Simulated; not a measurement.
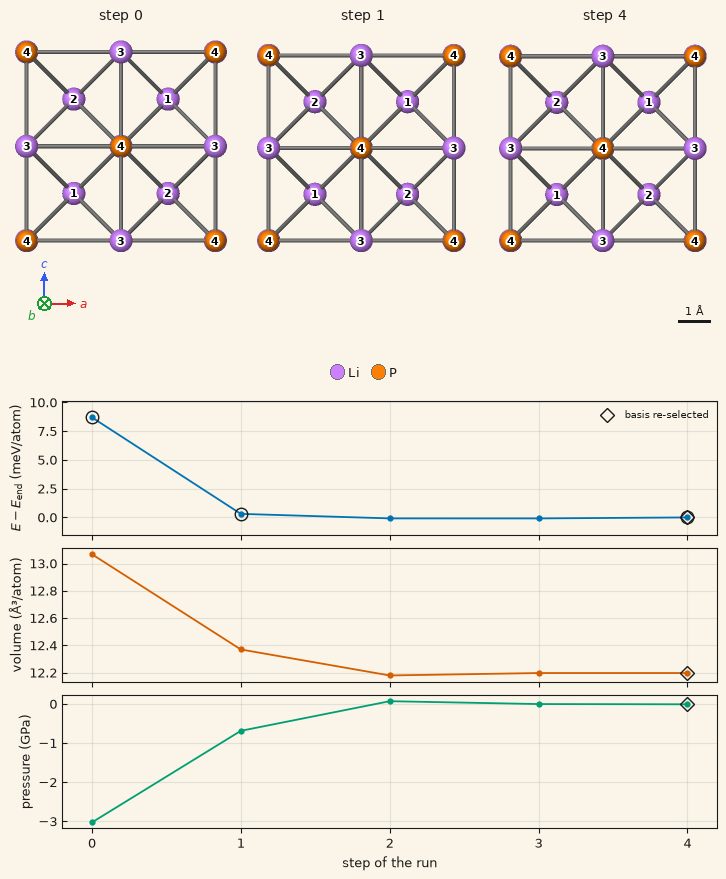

Frames of a relaxation of crystalline Li3P (built on the cubic alkali pnictide (D0 type), marked on the history of the run. The picture is a ball-and-stick view of the conventional cell (4 times the calculation's cell), seen along the b axis. Lengths and directions refer to the drawn axes.

These are results of DFT, LDA, plane waves, PAW, not measurements. Set-up: plane-wave cutoff 420 eV; k-point mesh 6 × 6 × 6; occupations fermi dirac; smearing width 0.02 eV; no spin polarisation; cell and atoms relaxed; force threshold 0.005 eV/Å.

### Describe the path.

The energy falls by 8.7 meV per atom in 3 accepted moves (4 points after the start). All forces vanish by symmetry, so only the cell relaxes. The pressure goes from −3.03 to −0.01 GPa. The SCF was repeated once at an unchanged geometry on a basis and grid sized afresh for the cell, which shifted the energy by 0.1 meV per atom at most. The atoms keep their places relative to the cell (all moves are under 0.005 Å). Cell: a = b = c 5.935 → 5.801 Å (−2.3 %). Volume −6.7 %. Near-neighbour distances that change, for instance: Li3–P4 2.968 → 2.900 Å, Li1–Li3 2.570 → 2.512 Å, Li1–P4 2.570 → 2.512 Å. The space group stays Fm-3m (No. 225). Cost: 2 s on 2 threads of Arm Neoverse V1 (shared host), peak memory 0.28 GiB. From step 0 to 1: volume −5.3 %, energy −8.4 meV per atom. From step 1 to 4: volume −1.4 %, energy −0.3 meV per atom.
